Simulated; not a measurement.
## Molecular dynamics of CH$_{8}$SSi (part 1 of 3)

The run: molecular dynamics of CH$_{8}$SSi. Method and program: RKS PBE/def2-SVP.

It belongs to a series of runs on one base structure; here: dynamics from the highest image of the converged band. Figures and captions count atoms from 1; the log counts them from 0 in places.

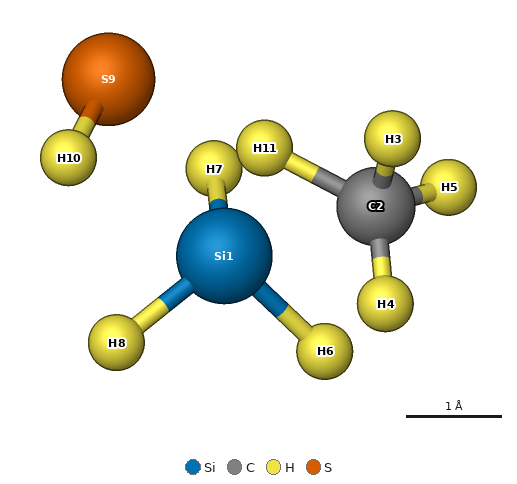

*The input geometry (ball-and-stick view, seen at a tilt; atoms are numbered from 1 in the order of the input).*

Bond lengths as drawn: C–H 1.11 to 1.33 Å, H–S 1.36 Å and H–Si 1.50 to 1.53 Å.

Input file
```yaml
crystal:
  periodic: [false, false, false]
  atoms:
    - { symbol: Si, position_ang: [-0.203001, 0.062468, 0.001601] }
    - { symbol: C, position_ang: [-0.135865, 0.018046, 2.214162] }
    - { symbol: H, position_ang: [-0.820385, 0.180783, 3.078488] }
    - { symbol: H, position_ang: [0.239223, -1.020772, 2.27822] }
    - { symbol: H, position_ang: [0.687711, 0.751642, 2.29676] }
    - { symbol: H, position_ang: [1.265373, -0.310037, 0.182798] }
    - { symbol: H, position_ang: [-0.128129, 1.431997, -0.605397] }
    - { symbol: H, position_ang: [-0.706185, -1.104874, -0.800551] }
    - { symbol: S, position_ang: [-2.659851, 0.643581, 0.488948] }
    - { symbol: H, position_ang: [-3.051027, -0.654865, 0.629371] }
    - { symbol: H, position_ang: [-1.231364, 0.310831, 1.528601] }
basis:
  gaussian: { orbitals: def2-SVP }
hamiltonian:
  xc: pbe
md:
  timestep: 0.5
  n_steps: 200
  ensemble: nve
  temperature: 300.0
  initial_velocities: maxwell_boltzmann
  seed: 8127
```

Machine: 2 threads of Intel Xeon (Sapphire Rapids), 32 GiB of memory available, shared host.

Launched with:
```bash
dft run input.yaml --threads 2 --pin off --max-ram 3072MiB --backend cpu --events-out ev --progress --plain --runs-dir out
```

Output
```
Engine: dft, x86_64-unknown-linux-gnu
Functional definition: PBE
  parameter kappa = 0.804
  parameter beta = 0.06672455060314922
  exchange = pbe_x(kappa = kappa, mu = beta*pi^2/3)
  correlation = pbe_c(beta = beta)
1023 factors; their error is unknown
mean field evaluation 1: about -19854.9689 eV, gradient 4.8e1 eV
mean field evaluation 2: about -19846.8603 eV, gradient 6.7e1 eV
mean field evaluation 4: about -19860.6514 eV, gradient 5.5e0 eV
mean field evaluation 8: about -19860.7572 eV, gradient 3.1e-1 eV
mean field evaluation 16: about -19860.6945 eV, gradient 2.5e-4 eV
mean field -19860.69448242 eV, -729.8670601669 hartree, gradient 1.4e-5 eV, S^2 0.000000; 0 other end points of the search recorded, 0 dependent functions left out
the calculation of the forces begins
reference -19860.69451655 eV, -729.8670614209 hartree; 22, 22 occupied and 68, 68 virtual orbitals, 1023 factors
md step     0: t =     0.00 fs  T =   300.0 K  F+E_penalty+E_count = -19860.69448242 eV  E_kin = 0.349002 eV  conserved = -19860.34548043 eV  (28 SCF iters)
these checks for a lower state are left out or cut short: starts, cluster_reference, orbital_swaps, neighbouring_geometries, increment
1023 factors; their error is unknown
mean field -19860.68796067 eV, -729.8668204966 hartree, gradient 8.5e-6 eV, S^2 0.000000; 0 other end points of the search recorded, 0 dependent functions left out
the calculation of the forces begins
reference -19860.68799477 eV, -729.8668217500 hartree; 22, 22 occupied and 68, 68 virtual orbitals, 1023 factors
md step     1: t =     0.50 fs  T =   294.5 K  F+E_penalty+E_count = -19860.68796067 eV  E_kin = 0.342546 eV  conserved = -19860.34541472 eV  (30 SCF iters)
[... from here on the SCF iterations and repeated set-up lines of each step are left out, up to the last step ...]
md step     2: t =     1.00 fs  T =   278.9 K  F+E_penalty+E_count = -19860.66970387 eV  E_kin = 0.324471 eV  conserved = -19860.34523301 eV  (30 SCF iters)
md step     3: t =     1.50 fs  T =   255.8 K  F+E_penalty+E_count = -19860.64258151 eV  E_kin = 0.297603 eV  conserved = -19860.34497815 eV  (30 SCF iters)
md step     4: t =     2.00 fs  T =   228.6 K  F+E_penalty+E_count = -19860.61062775 eV  E_kin = 0.265927 eV  conserved = -19860.34470112 eV  (30 SCF iters)
md step     5: t =     2.50 fs  T =   200.9 K  F+E_penalty+E_count = -19860.57822671 eV  E_kin = 0.233773 eV  conserved = -19860.34445364 eV  (30 SCF iters)
md step     6: t =     3.00 fs  T =   176.2 K  F+E_penalty+E_count = -19860.54930367 eV  E_kin = 0.205027 eV  conserved = -19860.34427665 eV  (30 SCF iters)
md step     7: t =     3.50 fs  T =   156.9 K  F+E_penalty+E_count = -19860.52667302 eV  E_kin = 0.182479 eV  conserved = -19860.34419435 eV  (30 SCF iters)
md step     8: t =     4.00 fs  T =   143.9 K  F+E_penalty+E_count = -19860.51164950 eV  E_kin = 0.167439 eV  conserved = -19860.34421062 eV  (30 SCF iters)
md step     9: t =     4.50 fs  T =   137.3 K  F+E_penalty+E_count = -19860.50399184 eV  E_kin = 0.159685 eV  conserved = -19860.34430727 eV  (31 SCF iters)
md step    10: t =     5.00 fs  T =   135.6 K  F+E_penalty+E_count = -19860.50219481 eV  E_kin = 0.157747 eV  conserved = -19860.34444761 eV  (30 SCF iters)
md step    11: t =     5.50 fs  T =   137.1 K  F+E_penalty+E_count = -19860.50407061 eV  E_kin = 0.159486 eV  conserved = -19860.34458490 eV  (31 SCF iters)
md step    12: t =     6.00 fs  T =   140.0 K  F+E_penalty+E_count = -19860.50748496 eV  E_kin = 0.162811 eV  conserved = -19860.34467430 eV  (30 SCF iters)
md step    13: t =     6.50 fs  T =   143.0 K  F+E_penalty+E_count = -19860.51105398 eV  E_kin = 0.166366 eV  conserved = -19860.34468797 eV  (30 SCF iters)
md step    14: t =     7.00 fs  T =   146.1 K  F+E_penalty+E_count = -19860.51457872 eV  E_kin = 0.169955 eV  conserved = -19860.34462371 eV  (30 SCF iters)
md step    15: t =     7.50 fs  T =   150.0 K  F+E_penalty+E_count = -19860.51905912 eV  E_kin = 0.174548 eV  conserved = -19860.34451140 eV  (30 SCF iters)
md step    16: t =     8.00 fs  T =   156.3 K  F+E_penalty+E_count = -19860.52624241 eV  E_kin = 0.181844 eV  conserved = -19860.34439796 eV  (30 SCF iters)
md step    17: t =     8.50 fs  T =   166.4 K  F+E_penalty+E_count = -19860.53789056 eV  E_kin = 0.193559 eV  conserved = -19860.34433179 eV  (29 SCF iters)
md step    18: t =     9.00 fs  T =   181.1 K  F+E_penalty+E_count = -19860.55506366 eV  E_kin = 0.210726 eV  conserved = -19860.34433736 eV  (27 SCF iters)
md step    19: t =     9.50 fs  T =   200.6 K  F+E_penalty+E_count = -19860.57774491 eV  E_kin = 0.233336 eV  conserved = -19860.34440939 eV  (29 SCF iters)
md step    20: t =    10.00 fs  T =   223.8 K  F+E_penalty+E_count = -19860.60491390 eV  E_kin = 0.260390 eV  conserved = -19860.34452354 eV  (29 SCF iters)
md step    21: t =    10.50 fs  T =   249.5 K  F+E_penalty+E_count = -19860.63492519 eV  E_kin = 0.290271 eV  conserved = -19860.34465454 eV  (29 SCF iters)
md step    22: t =    11.00 fs  T =   276.0 K  F+E_penalty+E_count = -19860.66591253 eV  E_kin = 0.321122 eV  conserved = -19860.34479045 eV  (28 SCF iters)
md step    23: t =    11.50 fs  T =   301.8 K  F+E_penalty+E_count = -19860.69600079 eV  E_kin = 0.351067 eV  conserved = -19860.34493343 eV  (28 SCF iters)
md step    24: t =    12.00 fs  T =   325.1 K  F+E_penalty+E_count = -19860.72330989 eV  E_kin = 0.378223 eV  conserved = -19860.34508681 eV  (28 SCF iters)
md step    25: t =    12.50 fs  T =   344.4 K  F+E_penalty+E_count = -19860.74593439 eV  E_kin = 0.400697 eV  conserved = -19860.34523696 eV  (29 SCF iters)
md step    26: t =    13.00 fs  T =   358.3 K  F+E_penalty+E_count = -19860.76215443 eV  E_kin = 0.416812 eV  conserved = -19860.34534277 eV  (28 SCF iters)
md step    27: t =    13.50 fs  T =   365.9 K  F+E_penalty+E_count = -19860.77102081 eV  E_kin = 0.425675 eV  conserved = -19860.34534595 eV  (29 SCF iters)
md step    28: t =    14.00 fs  T =   367.9 K  F+E_penalty+E_count = -19860.77316008 eV  E_kin = 0.427957 eV  conserved = -19860.34520339 eV  (29 SCF iters)
md step    29: t =    14.50 fs  T =   366.5 K  F+E_penalty+E_count = -19860.77129981 eV  E_kin = 0.426363 eV  conserved = -19860.34493686 eV  (29 SCF iters)
md step    30: t =    15.00 fs  T =   365.5 K  F+E_penalty+E_count = -19860.76984937 eV  E_kin = 0.425198 eV  conserved = -19860.34465175 eV  (29 SCF iters)
md step    31: t =    15.50 fs  T =   368.6 K  F+E_penalty+E_count = -19860.77329642 eV  E_kin = 0.428805 eV  conserved = -19860.34449107 eV  (29 SCF iters)
md step    32: t =    16.00 fs  T =   377.9 K  F+E_penalty+E_count = -19860.78411692 eV  E_kin = 0.439577 eV  conserved = -19860.34453963 eV  (29 SCF iters)
md step    33: t =    16.50 fs  T =   392.7 K  F+E_penalty+E_count = -19860.80159883 eV  E_kin = 0.456852 eV  conserved = -19860.34474706 eV  (29 SCF iters)
md step    34: t =    17.00 fs  T =   410.6 K  F+E_penalty+E_count = -19860.82259235 eV  E_kin = 0.477628 eV  conserved = -19860.34496419 eV  (29 SCF iters)
md step    35: t =    17.50 fs  T =   428.7 K  F+E_penalty+E_count = -19860.84373495 eV  E_kin = 0.498691 eV  conserved = -19860.34504432 eV  (29 SCF iters)
md step    36: t =    18.00 fs  T =   445.9 K  F+E_penalty+E_count = -19860.86364425 eV  E_kin = 0.518707 eV  conserved = -19860.34493700 eV  (29 SCF iters)
md step    37: t =    18.50 fs  T =   463.4 K  F+E_penalty+E_count = -19860.88373428 eV  E_kin = 0.539035 eV  conserved = -19860.34469923 eV  (28 SCF iters)
md step    38: t =    19.00 fs  T =   483.9 K  F+E_penalty+E_count = -19860.90742670 eV  E_kin = 0.562983 eV  conserved = -19860.34444418 eV  (29 SCF iters)
md step    39: t =    19.50 fs  T =   510.8 K  F+E_penalty+E_count = -19860.93847868 eV  E_kin = 0.594203 eV  conserved = -19860.34427533 eV  (29 SCF iters)
md step    40: t =    20.00 fs  T =   546.0 K  F+E_penalty+E_count = -19860.97940681 eV  E_kin = 0.635162 eV  conserved = -19860.34424461 eV  (29 SCF iters)
md step    41: t =    20.50 fs  T =   589.9 K  F+E_penalty+E_count = -19861.03065801 eV  E_kin = 0.686312 eV  conserved = -19860.34434589 eV  (29 SCF iters)
md step    42: t =    21.00 fs  T =   641.4 K  F+E_penalty+E_count = -19861.09065506 eV  E_kin = 0.746120 eV  conserved = -19860.34453523 eV  (29 SCF iters)
md step    43: t =    21.50 fs  T =   697.7 K  F+E_penalty+E_count = -19861.15644088 eV  E_kin = 0.811682 eV  conserved = -19860.34475892 eV  (29 SCF iters)
md step    44: t =    22.00 fs  T =   756.0 K  F+E_penalty+E_count = -19861.22449947 eV  E_kin = 0.879522 eV  conserved = -19860.34497709 eV  (29 SCF iters)
md step    45: t =    22.50 fs  T =   813.4 K  F+E_penalty+E_count = -19861.29139774 eV  E_kin = 0.946227 eV  conserved = -19860.34517060 eV  (29 SCF iters)
md step    46: t =    23.00 fs  T =   867.1 K  F+E_penalty+E_count = -19861.35410165 eV  E_kin = 1.008760 eV  conserved = -19860.34534133 eV  (29 SCF iters)
md step    47: t =    23.50 fs  T =   915.0 K  F+E_penalty+E_count = -19861.41000592 eV  E_kin = 1.064512 eV  conserved = -19860.34549402 eV  (29 SCF iters)
md step    48: t =    24.00 fs  T =   955.3 K  F+E_penalty+E_count = -19861.45690614 eV  E_kin = 1.111286 eV  conserved = -19860.34561994 eV  (29 SCF iters)
md step    49: t =    24.50 fs  T =   986.4 K  F+E_penalty+E_count = -19861.49317758 eV  E_kin = 1.147497 eV  conserved = -19860.34568094 eV  (28 SCF iters)
md step    50: t =    25.00 fs  T =  1008.1 K  F+E_penalty+E_count = -19861.51835757 eV  E_kin = 1.172743 eV  conserved = -19860.34561502 eV  (28 SCF iters)
md step    51: t =    25.50 fs  T =  1021.8 K  F+E_penalty+E_count = -19861.53403664 eV  E_kin = 1.188667 eV  conserved = -19860.34536978 eV  (28 SCF iters)
md step    52: t =    26.00 fs  T =  1031.2 K  F+E_penalty+E_count = -19861.54454064 eV  E_kin = 1.199581 eV  conserved = -19860.34495973 eV  (28 SCF iters)
md step    53: t =    26.50 fs  T =  1041.9 K  F+E_penalty+E_count = -19861.55657793 eV  E_kin = 1.212072 eV  conserved = -19860.34450619 eV  (28 SCF iters)
md step    54: t =    27.00 fs  T =  1060.0 K  F+E_penalty+E_count = -19861.57732875 eV  E_kin = 1.233127 eV  conserved = -19860.34420206 eV  (28 SCF iters)
md step    55: t =    27.50 fs  T =  1089.4 K  F+E_penalty+E_count = -19861.61155913 eV  E_kin = 1.267367 eV  conserved = -19860.34419179 eV  (28 SCF iters)
md step    56: t =    28.00 fs  T =  1130.4 K  F+E_penalty+E_count = -19861.65951073 eV  E_kin = 1.315053 eV  conserved = -19860.34445802 eV  (27 SCF iters)
md step    57: t =    28.50 fs  T =  1179.7 K  F+E_penalty+E_count = -19861.71716971 eV  E_kin = 1.372340 eV  conserved = -19860.34482985 eV  (27 SCF iters)
md step    58: t =    29.00 fs  T =  1232.4 K  F+E_penalty+E_count = -19861.77877926 eV  E_kin = 1.433666 eV  conserved = -19860.34511298 eV  (27 SCF iters)
md step    59: t =    29.50 fs  T =  1284.7 K  F+E_penalty+E_count = -19861.83975526 eV  E_kin = 1.494541 eV  conserved = -19860.34521377 eV  (27 SCF iters)
md step    60: t =    30.00 fs  T =  1335.0 K  F+E_penalty+E_count = -19861.89818105 eV  E_kin = 1.553019 eV  conserved = -19860.34516218 eV  (27 SCF iters)
md step    61: t =    30.50 fs  T =  1383.5 K  F+E_penalty+E_count = -19861.95447276 eV  E_kin = 1.609423 eV  conserved = -19860.34504960 eV  (27 SCF iters)
md step    62: t =    31.00 fs  T =  1431.3 K  F+E_penalty+E_count = -19862.01007767 eV  E_kin = 1.665122 eV  conserved = -19860.34495558 eV  (27 SCF iters)
md step    63: t =    31.50 fs  T =  1479.7 K  F+E_penalty+E_count = -19862.06629194 eV  E_kin = 1.721382 eV  conserved = -19860.34491035 eV  (27 SCF iters)
md step    64: t =    32.00 fs  T =  1529.1 K  F+E_penalty+E_count = -19862.12375174 eV  E_kin = 1.778846 eV  conserved = -19860.34490606 eV  (27 SCF iters)
md step    65: t =    32.50 fs  T =  1579.6 K  F+E_penalty+E_count = -19862.18250882 eV  E_kin = 1.837588 eV  conserved = -19860.34492106 eV  (27 SCF iters)
md step    66: t =    33.00 fs  T =  1631.0 K  F+E_penalty+E_count = -19862.24232898 eV  E_kin = 1.897386 eV  conserved = -19860.34494267 eV  (27 SCF iters)
md step    67: t =    33.50 fs  T =  1683.0 K  F+E_penalty+E_count = -19862.30287754 eV  E_kin = 1.957901 eV  conserved = -19860.34497620 eV  (27 SCF iters)
md step    68: t =    34.00 fs  T =  1735.2 K  F+E_penalty+E_count = -19862.36365489 eV  E_kin = 2.018616 eV  conserved = -19860.34503895 eV  (27 SCF iters)
md step    69: t =    34.50 fs  T =  1786.8 K  F+E_penalty+E_count = -19862.42376139 eV  E_kin = 2.078617 eV  conserved = -19860.34514393 eV  (27 SCF iters)
md step    70: t =    35.00 fs  T =  1836.5 K  F+E_penalty+E_count = -19862.48173059 eV  E_kin = 2.136449 eV  conserved = -19860.34528174 eV  (27 SCF iters)
md step    71: t =    35.50 fs  T =  1882.8 K  F+E_penalty+E_count = -19862.53570407 eV  E_kin = 2.190295 eV  conserved = -19860.34540916 eV  (27 SCF iters)
md step    72: t =    36.00 fs  T =  1924.3 K  F+E_penalty+E_count = -19862.58408778 eV  E_kin = 2.238626 eV  conserved = -19860.34546164 eV  (27 SCF iters)
md step    73: t =    36.50 fs  T =  1960.8 K  F+E_penalty+E_count = -19862.62648283 eV  E_kin = 2.281089 eV  conserved = -19860.34539351 eV  (27 SCF iters)
md step    74: t =    37.00 fs  T =  1993.4 K  F+E_penalty+E_count = -19862.66427964 eV  E_kin = 2.319050 eV  conserved = -19860.34522964 eV  (27 SCF iters)
md step    75: t =    37.50 fs  T =  2024.4 K  F+E_penalty+E_count = -19862.70018768 eV  E_kin = 2.355106 eV  conserved = -19860.34508142 eV  (27 SCF iters)
md step    76: t =    38.00 fs  T =  2055.7 K  F+E_penalty+E_count = -19862.73653768 eV  E_kin = 2.391454 eV  conserved = -19860.34508341 eV  (27 SCF iters)
md step    77: t =    38.50 fs  T =  2087.1 K  F+E_penalty+E_count = -19862.77331536 eV  E_kin = 2.428033 eV  conserved = -19860.34528264 eV  (26 SCF iters)
md step    78: t =    39.00 fs  T =  2116.3 K  F+E_penalty+E_count = -19862.80753592 eV  E_kin = 2.461961 eV  conserved = -19860.34557473 eV  (27 SCF iters)
md step    79: t =    39.50 fs  T =  2139.6 K  F+E_penalty+E_count = -19862.83480856 eV  E_kin = 2.489038 eV  conserved = -19860.34577075 eV  (27 SCF iters)
md step    80: t =    40.00 fs  T =  2154.5 K  F+E_penalty+E_count = -19862.85216808 eV  E_kin = 2.506443 eV  conserved = -19860.34572532 eV  (27 SCF iters)
md step    81: t =    40.50 fs  T =  2161.7 K  F+E_penalty+E_count = -19862.86027359 eV  E_kin = 2.514848 eV  conserved = -19860.34542554 eV  (27 SCF iters)
md step    82: t =    41.00 fs  T =  2165.0 K  F+E_penalty+E_count = -19862.86364970 eV  E_kin = 2.518666 eV  conserved = -19860.34498386 eV  (27 SCF iters)
md step    83: t =    41.50 fs  T =  2170.0 K  F+E_penalty+E_count = -19862.86902650 eV  E_kin = 2.524459 eV  conserved = -19860.34456764 eV  (27 SCF iters)
md step    84: t =    42.00 fs  T =  2182.0 K  F+E_penalty+E_count = -19862.88278652 eV  E_kin = 2.538462 eV  conserved = -19860.34432501 eV  (27 SCF iters)
md step    85: t =    42.50 fs  T =  2204.3 K  F+E_penalty+E_count = -19862.90866254 eV  E_kin = 2.564328 eV  conserved = -19860.34433425 eV  (27 SCF iters)
md step    86: t =    43.00 fs  T =  2236.6 K  F+E_penalty+E_count = -19862.94649312 eV  E_kin = 2.601908 eV  conserved = -19860.34458513 eV  (28 SCF iters)
md step    87: t =    43.50 fs  T =  2275.6 K  F+E_penalty+E_count = -19862.99234224 eV  E_kin = 2.647348 eV  conserved = -19860.34499401 eV  (28 SCF iters)
md step    88: t =    44.00 fs  T =  2316.0 K  F+E_penalty+E_count = -19863.03976340 eV  E_kin = 2.694319 eV  conserved = -19860.34544449 eV  (28 SCF iters)
md step    89: t =    44.50 fs  T =  2351.6 K  F+E_penalty+E_count = -19863.08159347 eV  E_kin = 2.735760 eV  conserved = -19860.34583352 eV  (27 SCF iters)
md step    90: t =    45.00 fs  T =  2377.2 K  F+E_penalty+E_count = -19863.11158432 eV  E_kin = 2.765488 eV  conserved = -19860.34609651 eV  (27 SCF iters)
md step    91: t =    45.50 fs  T =  2389.0 K  F+E_penalty+E_count = -19863.12546083 eV  E_kin = 2.779253 eV  conserved = -19860.34620757 eV  (27 SCF iters)
md step    92: t =    46.00 fs  T =  2385.6 K  F+E_penalty+E_count = -19863.12138372 eV  E_kin = 2.775219 eV  conserved = -19860.34616449 eV  (27 SCF iters)
md step    93: t =    46.50 fs  T =  2367.4 K  F+E_penalty+E_count = -19863.10002674 eV  E_kin = 2.754055 eV  conserved = -19860.34597223 eV  (27 SCF iters)
md step    94: t =    47.00 fs  T =  2337.1 K  F+E_penalty+E_count = -19863.06445087 eV  E_kin = 2.718796 eV  conserved = -19860.34565479 eV  (28 SCF iters)
md step    95: t =    47.50 fs  T =  2298.9 K  F+E_penalty+E_count = -19863.01968185 eV  E_kin = 2.674414 eV  conserved = -19860.34526747 eV  (27 SCF iters)
md step    96: t =    48.00 fs  T =  2258.0 K  F+E_penalty+E_count = -19862.97178216 eV  E_kin = 2.626876 eV  conserved = -19860.34490639 eV  (28 SCF iters)
md step    97: t =    48.50 fs  T =  2219.2 K  F+E_penalty+E_count = -19862.92634251 eV  E_kin = 2.581660 eV  conserved = -19860.34468274 eV  (26 SCF iters)
md step    98: t =    49.00 fs  T =  2185.2 K  F+E_penalty+E_count = -19862.88680996 eV  E_kin = 2.542146 eV  conserved = -19860.34466377 eV  (28 SCF iters)
md step    99: t =    49.50 fs  T =  2156.5 K  F+E_penalty+E_count = -19862.85351235 eV  E_kin = 2.508691 eV  conserved = -19860.34482161 eV  (28 SCF iters)
md step   100: t =    50.00 fs  T =  2131.0 K  F+E_penalty+E_count = -19862.82410642 eV  E_kin = 2.479069 eV  conserved = -19860.34503741 eV  (28 SCF iters)
md step   101: t =    50.50 fs  T =  2106.2 K  F+E_penalty+E_count = -19862.79536515 eV  E_kin = 2.450198 eV  conserved = -19860.34516726 eV  (28 SCF iters)
md step   102: t =    51.00 fs  T =  2080.4 K  F+E_penalty+E_count = -19862.76533869 eV  E_kin = 2.420217 eV  conserved = -19860.34512137 eV  (28 SCF iters)
md step   103: t =    51.50 fs  T =  2054.3 K  F+E_penalty+E_count = -19862.73471979 eV  E_kin = 2.389815 eV  conserved = -19860.34490464 eV  (27 SCF iters)
md step   104: t =    52.00 fs  T =  2030.5 K  F+E_penalty+E_count = -19862.70678903 eV  E_kin = 2.362185 eV  conserved = -19860.34460415 eV  (27 SCF iters)
md step   105: t =    52.50 fs  T =  2013.0 K  F+E_penalty+E_count = -19862.68609867 eV  E_kin = 2.341755 eV  conserved = -19860.34434402 eV  (28 SCF iters)
```

Timing: the PBE/def2-SVP dynamics run behind this (11 atoms in its input) needed 3 min on 2 threads of Intel Xeon Platinum 8488C (Sapphire Rapids). The machine was shared, so the time is rough. The program was a development build.
